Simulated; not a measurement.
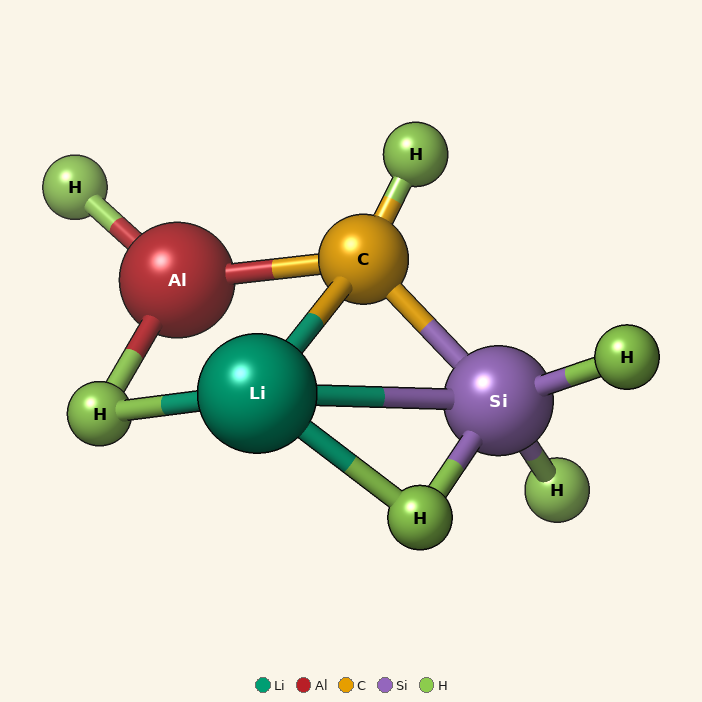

Ball-and-stick drawing of a structure. Every bond is drawn as one stick, whatever its order.

The computed structure is the end point of a PBE0-D4/def2-TZVP optimisation. No frequency run is at hand to confirm it as a minimum.

Describe the molecule.

The molecule is CH6AlLiSi. The point group is C1. Coordination, clear cases only: 1 Al trigonal planar.

More results for the same structure follow; atom numbers are the same in all pictures, views and colours differ.

### Geometry

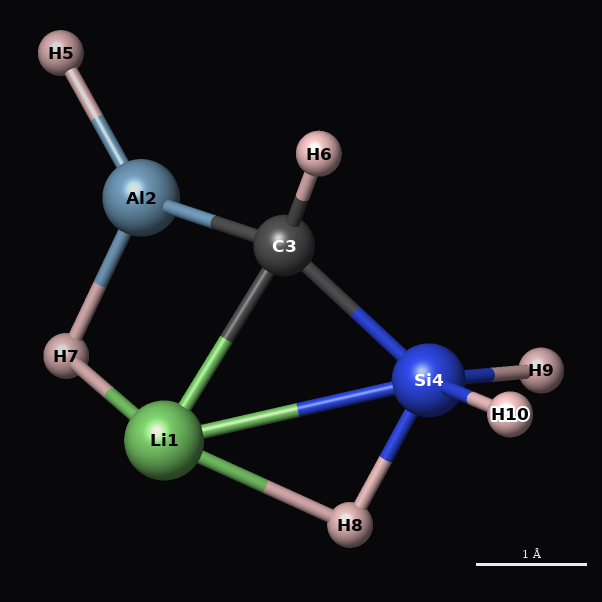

Numbered structure. No frequency run is at hand to confirm it as a minimum.

Give these bond angles: Li1–C3–Si4, Li1–C3–H6, Li1–Si4–H9, Li1–Si4–H10, Li1–H7–Al2, Li1–H8–Si4, Al2–C3–H6, C3–Li1–Si4, C3–Al2–H5, C3–Si4–H8, C3–Si4–H10, Si4–C3–H6.

| angle | degrees |
| --- | --- |
| Li1–C3–Si4 | 78.3 |
| Li1–C3–H6 | 148.2 |
| Li1–Si4–H9 | 132.6 |
| Li1–Si4–H10 | 116.4 |
| Li1–H7–Al2 | 87.0 |
| Li1–H8–Si4 | 91.6 |
| Al2–C3–H6 | 114.3 |
| C3–Li1–Si4 | 45.7 |
| C3–Al2–H5 | 136.1 |
| C3–Si4–H8 | 105.2 |
| C3–Si4–H10 | 115.5 |
| Si4–C3–H6 | 111.1 |

### Electronic properties

No frequency run is at hand to confirm it as a minimum. Properties computed with RKS PBE0-D4/def2-TZVPP.

Predict the main results.

- HOMO energy (Kohn–Sham orbital): −5.84 eV
- LUMO energy (Kohn–Sham orbital): −1.04 eV
- HOMO–LUMO gap: 4.79 eV
- dispersion correction: −16.4 kJ/mol

### Dipole moment

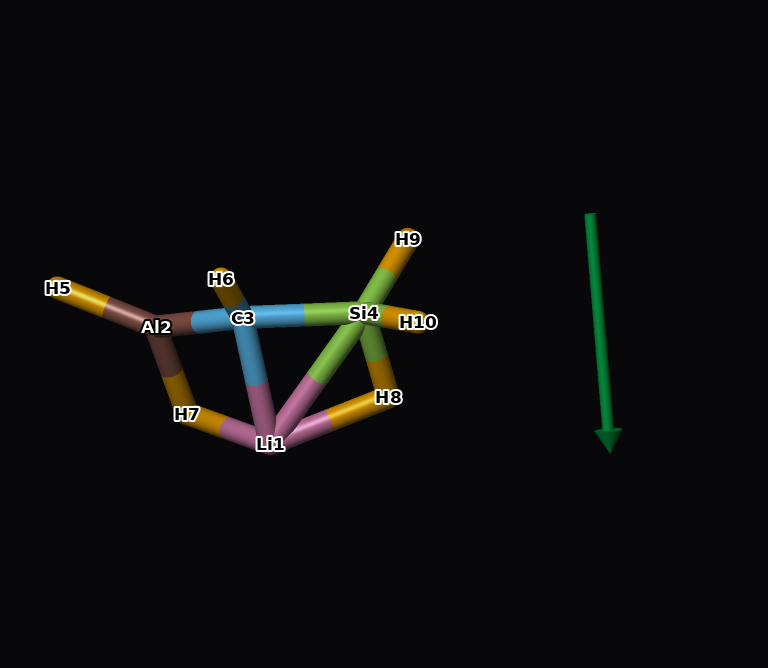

The arrow beside the molecule shows the direction of the dipole moment, from the negative to the positive end (its length means nothing). No frequency run is at hand to confirm it as a minimum. Properties computed with RKS PBE0-D4/def2-TZVP.

How large is the dipole moment?

2.87 D; it points from the side of H6, H9 to the side of Li1 (the outermost atoms at the two ends).

### Charges

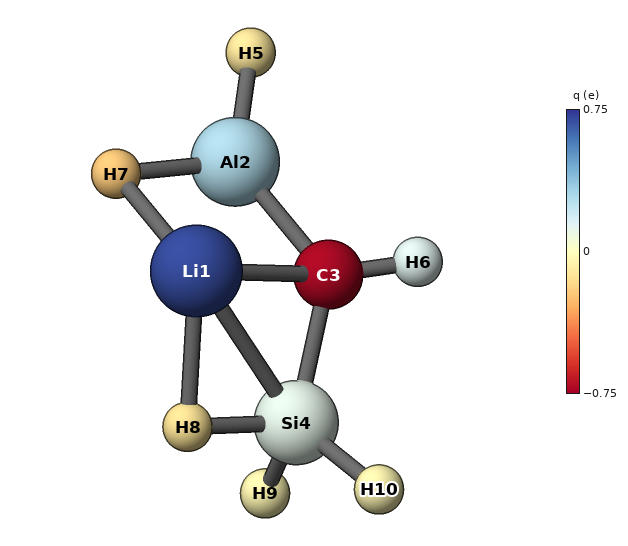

Atoms are coloured by their Mulliken charges. No frequency run is at hand to confirm it as a minimum. Level of theory: RKS PBE0-D4/def2-TZVP.

Which atom carries the highest charge (most positive or least negative)?

Li1 (0.69 e).

And the lowest?

C3 (−0.71 e).

Give the Mulliken charges atom by atom.

| atom | value (e) |
| --- | --- |
| Li1 | 0.69 |
| Al2 | 0.28 |
| C3 | −0.71 |
| Si4 | 0.11 |
| H5 | −0.10 |
| H6 | 0.13 |
| H7 | −0.21 |
| H8 | −0.12 |
| H9 | −0.04 |
| H10 | −0.04 |

Mulliken values depend strongly on the basis set and can even reverse the polarity of a bond.

Wall-clock times with 10 atoms in the input: PBE0-D4/def2-TZVPP, 4.2 s; PBE0-D4/def2-TZVP, 27 s. They ran on 2 threads of Arm Neoverse V1. Launch command: `dft run in.yaml --threads 2 --pin off --events-out ev --progress --plain --max-ram 4352MiB`. Each time covers all that its run computed. The hosts were shared with other jobs. The program was a development build.
